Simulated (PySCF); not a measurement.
## Run report: PrNH$_{3}$F$_{3}$, single-point calculation

PrNH$_{3}$F$_{3}$ (Pr(F)3(NH3)), computed with RKS PBE0, Pr lcecp-1-SVP with ECP48, F def2-SVP, N def2-SVP, H def2-SVP; non-relativistic Hamiltonian with a scalar-relativistic core potential; density fitting (PySCF 2.14.0).

It belongs to a series of runs on one base structure; here: the relaxed geometry in its symmetry frame.

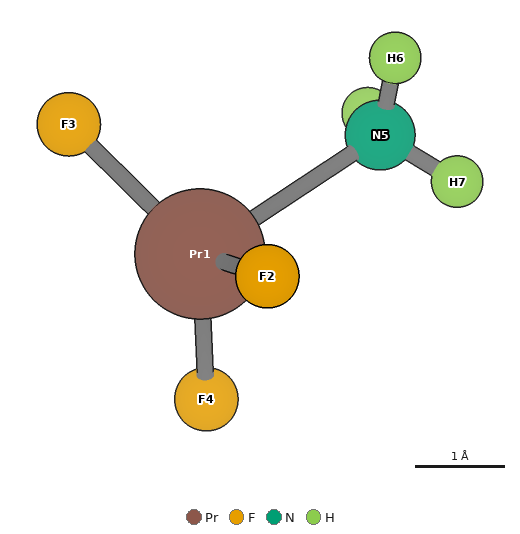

**Figure 1.** The input geometry (ball-and-stick view, seen at a tilt; atoms are numbered from 1 in the order of the input). Sticks mark near contacts. Bond lengths as drawn: F–Pr 2.12 Å, H–N 1.02 Å and N–Pr 2.65 Å.

### The input
```python
mol = gto.M(atom='''
Pr     0.08120    -0.08120     0.08120
F      1.10035     1.46931     1.10035
F     -1.46931    -1.10035     1.10035
F      1.10035    -1.10035    -1.46931
N     -1.44810     1.44810    -1.44810
H     -2.05877     2.05877    -0.90225
H     -0.90225     2.05877    -2.05877
H     -2.05877     0.90225    -2.05877''',
    basis={'Pr': 'lcecp-1-SVP', 'F': 'def2-SVP', 'N': 'def2-SVP', 'H': 'def2-SVP'},
    ecp={'Pr': 'lcecp-1-SVP'},
    charge=0, spin=0)
mf = dft.RKS(mol, xc='PBE0')
mf.grids.atom_grid = (50, 194)  # f atoms: at least (60, 302), unpruned
mf = mf.density_fit()  # Pr AutoAux, F def2-universal-JKFIT, N def2-universal-JKFIT, H def2-universal-JKFIT
mf.conv_tol = 1e-08; mf.max_cycle = 55
mf.kernel(dm0)
```

The script is an equivalent of the set-up of the self-consistent field. The run itself was carried out by a driver, which started from the orbitals of the step before it where there was one and computed the further properties.

Run on 2 threads of Arm Neoverse V2, 24 GiB of memory available, shared host.

Run as:
```bash
OMP_NUM_THREADS=2 python <driver script>
```

### Output
```
init E= -393.388119804861
  HOMO = -0.296255819281686  LUMO = -0.0521770150874659  gap/eV = 6.64172
cycle= 1 E= -388.576451723397  delta_E= 4.81  |g|= 0.358  |ddm|= 2.57
  HOMO = -0.295348305111701  LUMO = -0.0515206479663775  gap/eV = 6.63489
cycle= 2 E= -388.569538250266  delta_E= 0.00691  |g|= 0.486  |ddm|= 0.767
  HOMO = -0.333593021129497  LUMO = -0.0333540734940172  gap/eV = 8.16992
cycle= 3 E= -388.614786121867  delta_E= -0.0452  |g|= 0.0673  |ddm|= 0.356
  HOMO = -0.329925295117113  LUMO = -0.0299298852983156  gap/eV = 8.16329
cycle= 4 E= -388.61521046199  delta_E= -0.000424  |g|= 0.0465  |ddm|= 0.0733
  HOMO = -0.334422402700011  LUMO = -0.0299964878493029  gap/eV = 8.28385
cycle= 5 E= -388.61560003195  delta_E= -0.00039  |g|= 0.00416  |ddm|= 0.0331
  HOMO = -0.334594245435837  LUMO = -0.0298872007812925  gap/eV = 8.29150
cycle= 6 E= -388.615603575606  delta_E= -3.54e-06  |g|= 0.000397  |ddm|= 0.00336
  HOMO = -0.33464453448325  LUMO = -0.0299218383313544  gap/eV = 8.29193
cycle= 7 E= -388.615603611718  delta_E= -3.61e-08  |g|= 0.000105  |ddm|= 0.000523
  HOMO = -0.334643624905531  LUMO = -0.0299185963365431  gap/eV = 8.29199
cycle= 8 E= -388.615603614946  delta_E= -3.23e-09  |g|= 1.18e-05  |ddm|= 0.000146
  HOMO = -0.334643633047413  LUMO = -0.0299179950771702  gap/eV = 8.29201
Extra cycle  E= -388.615603614975  delta_E= -2.98e-11  |g|= 8.78e-06  |ddm|= 2.43e-05
converged SCF energy = -388.615603614975
```

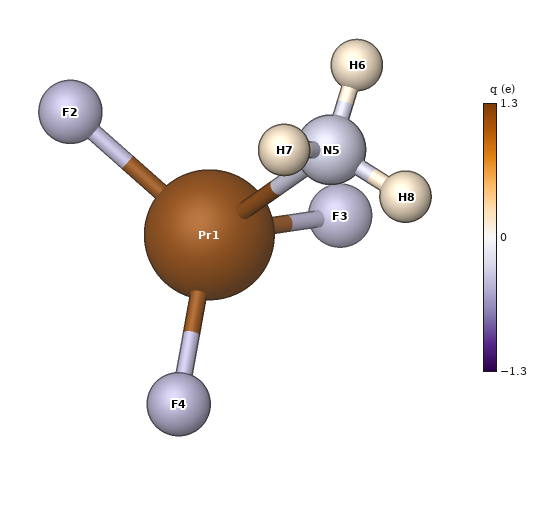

**Figure 2.** Mulliken charges, as the colour of each atom (ball-and-stick view, seen at a tilt; atoms are numbered from 1 in the order of the input). By element: Pr +1.23, F −0.47, N −0.32 and H +0.17 e.

### Summary

| quantity | value |
| --- | --- |
| outcome | converged |
| total energy | −388.615604 hartree |
| HOMO | −9.11 eV |
| LUMO | −0.81 eV |
| dipole moment | 5.91 D |
| wall time | 1.6 s (CPU time 3.2 s) |
| peak memory | 0.99 GiB |
